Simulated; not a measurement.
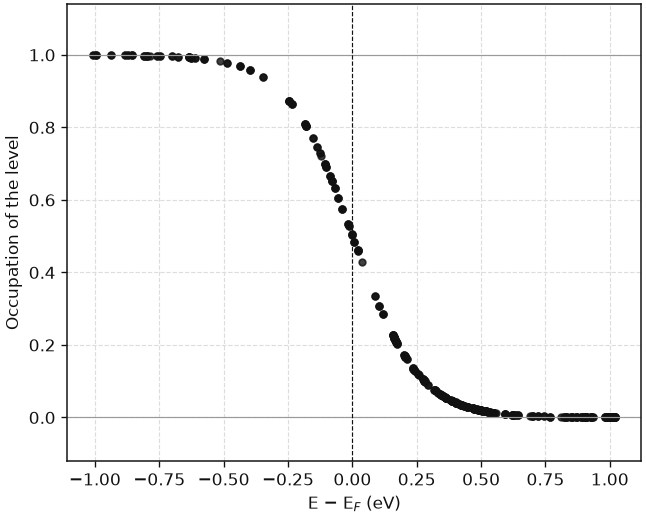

Occupations of the one-electron levels of the k mesh against their energy, from a run on CeHg, space group F-43m (No. 216), 4 atoms in the cell, with the program.

Question: Name the smearing function and its width.

Answer: Fermi-Dirac smearing with a width of 0.13 eV. The occupations stay between 0 and 1 and have long exponential tails; the slope at the Fermi level is 1/(4 × width).

Timing: the run behind this (4 atoms in its input) took 2.9 min on one thread of AMD EPYC 9R14 (Zen 4). The host was shared, and the program was a development build.
